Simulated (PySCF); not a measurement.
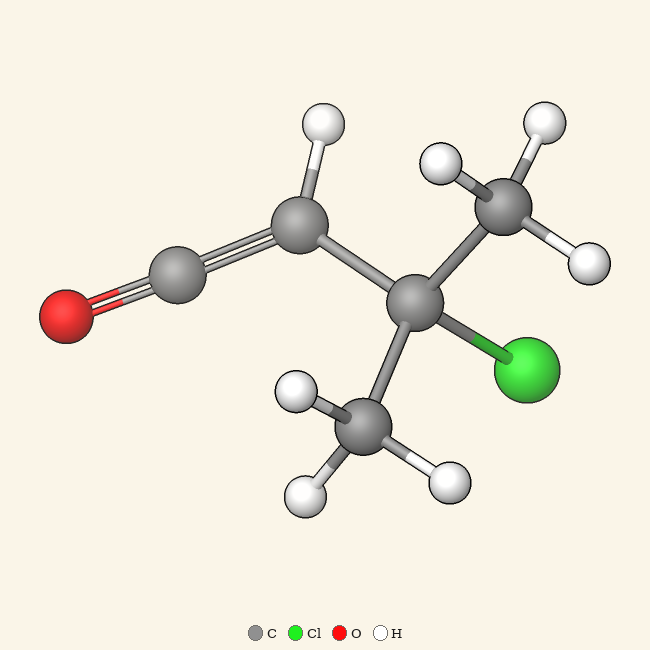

Ball-and-stick drawing of a structure. Double and triple bonds are drawn as two and three sticks.

The computed structure is the end point of a GFN2-xTB optimisation. No frequency run is at hand to confirm it as a minimum.

> Count the atoms of each element.

C₅H₇ClO, 14 atoms: 5 carbon, 7 hydrogen, 1 chlorine and 1 oxygen.

> Give a SMILES string for it.

CC(C)(Cl)C=C=O

> Does it have rings?

It has no ring.

> Count the bonded pairs by element.

7 C–H, 4 C–C, 1 C–Cl, 1 C–O.

> Name some functional groups or characteristic bonds that it holds.

Among them: C–Cl bond.

More results for the same structure follow; atom numbers are the same in all pictures, views and colours differ.

## Geometry

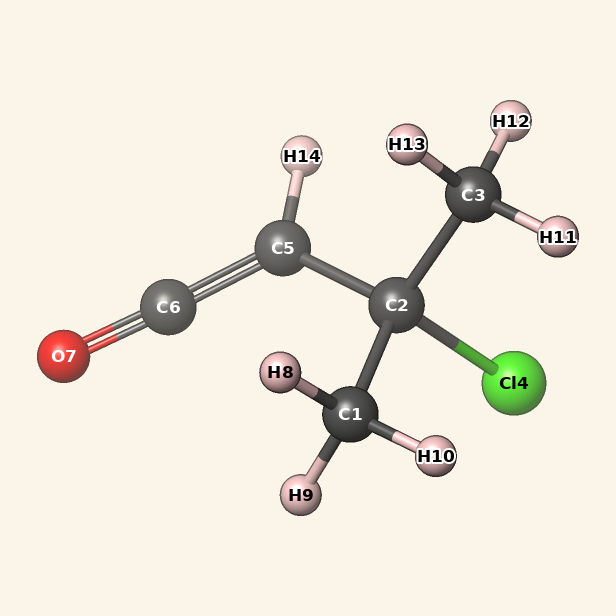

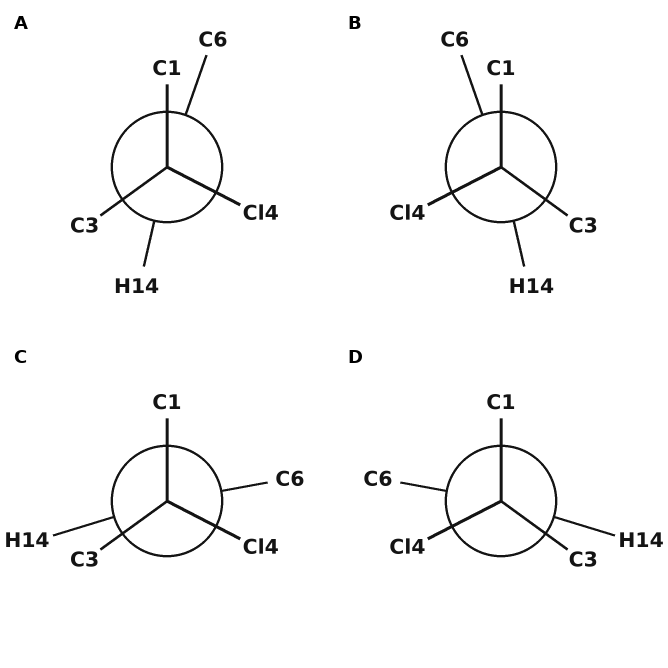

Atoms fade into the background with distance from the viewer. Bonds that would overlap in a projection are set slightly apart. No frequency run is at hand to confirm it as a minimum.

> Which Newman projection shows the view along C2–C5, with C2 in front?

B. The torsion angle Cl4–C2–C5–C6 is 98°, about perpendicular.

## NMR shielding

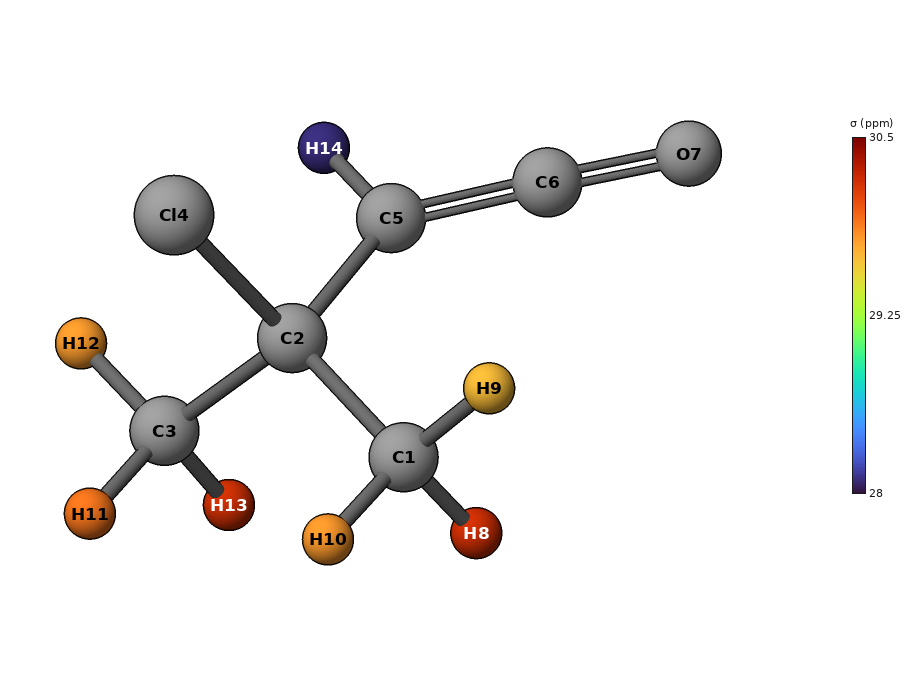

Atoms are coloured by their isotropic NMR shieldings (H only, the others grey). No frequency run is at hand to confirm it as a minimum. Level of theory: GIAO PBE0/pcSseg-1 NMR shielding, non-relativistic, gas phase (PySCF 2.14.0).

List the isotropic NMR shieldings of the H atoms.

```csv
atom,σ (ppm)
H8,30.18
H9,29.65
H10,29.78
H11,29.90
H12,29.78
H13,30.17
H14,28.10
```

## Charges

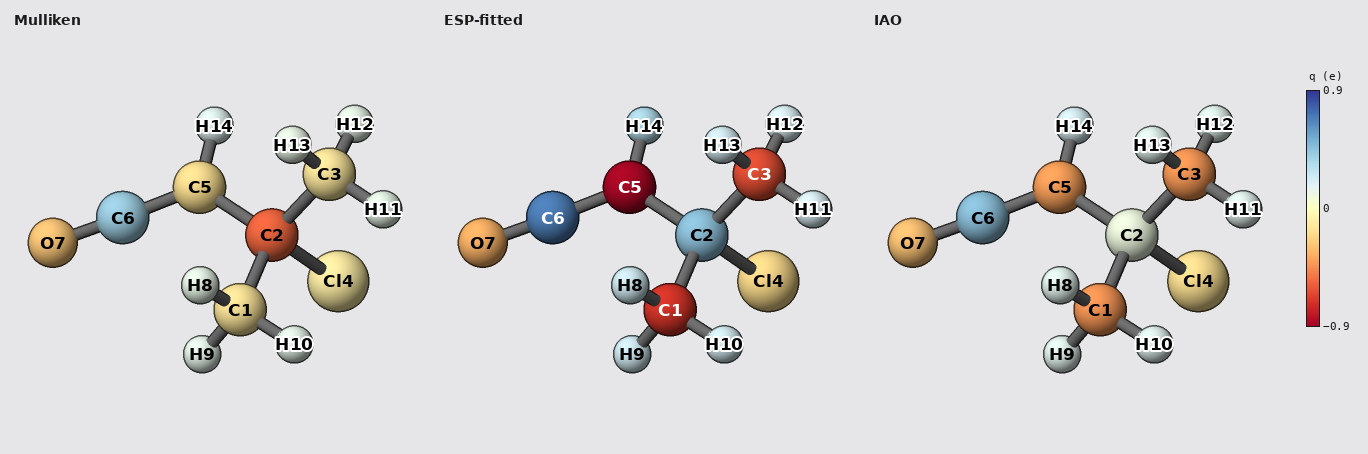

Atomic charges of one calculation by 3 schemes, on one colour scale. No frequency run is at hand to confirm it as a minimum. Computed with PBE0/pcSseg-1 (PySCF 2.14.0).

> Which scheme gives the most polar picture (largest mean size of the charges)?

The ESP-fitted charges are the largest in size here, and the Mulliken charges the smallest.

> On which atom do the schemes disagree most?

On C2 (from −0.56 to 0.45 e).

List the charges (e), one line for each set of equivalent atoms.

```tsv
atom	Mulliken	ESP-fitted	IAO
C1	−0.14	−0.70	−0.42
C2	−0.56	0.45	0.10
C3	−0.12	−0.62	−0.41
Cl4	−0.09	−0.19	−0.16
C5	−0.17	−0.87	−0.39
C6	0.39	0.68	0.45
O7	−0.26	−0.33	−0.28
H8	0.13	0.23	0.15
H9	0.14	0.22	0.15
H10	0.14	0.21	0.16
H11	0.13	0.18	0.15
H12	0.13	0.19	0.15
H13	0.12	0.21	0.15
H14	0.16	0.34	0.20
```

## Bond orders

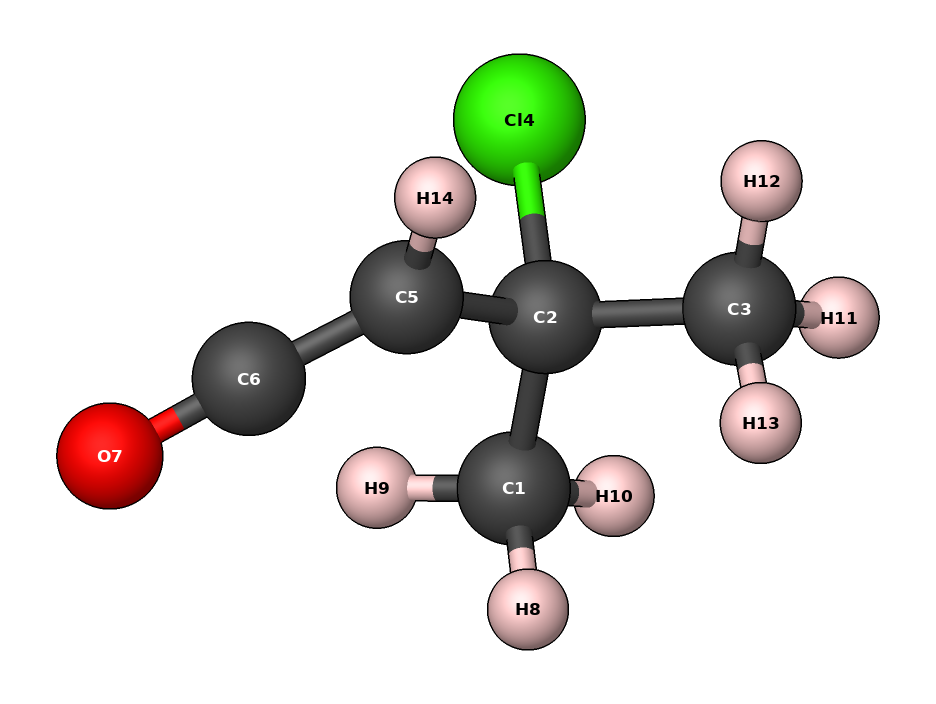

Every bond is drawn as one stick. No frequency run is at hand to confirm it as a minimum. Level of theory: PBE0/pcSseg-1 (PySCF 2.14.0).

> Which bond has the highest Mayer bond order?

C6–O7, 2.15, at a length of 1.161 Å.

List the Mayer bond orders of C1–C2, C1–H8, C1–H9, C1–H10, C2–C3, C2–Cl4, C2–C5, C3–H11, C3–H12, C3–H13, C5–C6, C5–H14, C6–O7.

```
  bond  Mayer order  length (Å)
 C1–C2         1.01       1.521
 C1–H8         0.95       1.089
 C1–H9         0.95       1.088
C1–H10         0.95       1.087
 C2–C3         0.99       1.520
C2–Cl4         1.02       1.835
 C2–C5         0.95       1.497
C3–H11         0.95       1.087
C3–H12         0.96       1.087
C3–H13         0.95       1.088
 C5–C6         1.70       1.296
C5–H14         0.92       1.078
 C6–O7         2.15       1.161
```

Mulliken values depend strongly on the basis set and can even reverse the polarity of a bond.

Run time: the PBE0/pcSseg-1 NMR shielding run behind this (14 atoms in its input) took 24 s on one thread of Arm Neoverse V1, with a peak memory of 0.73 GiB. The host was shared with other jobs.
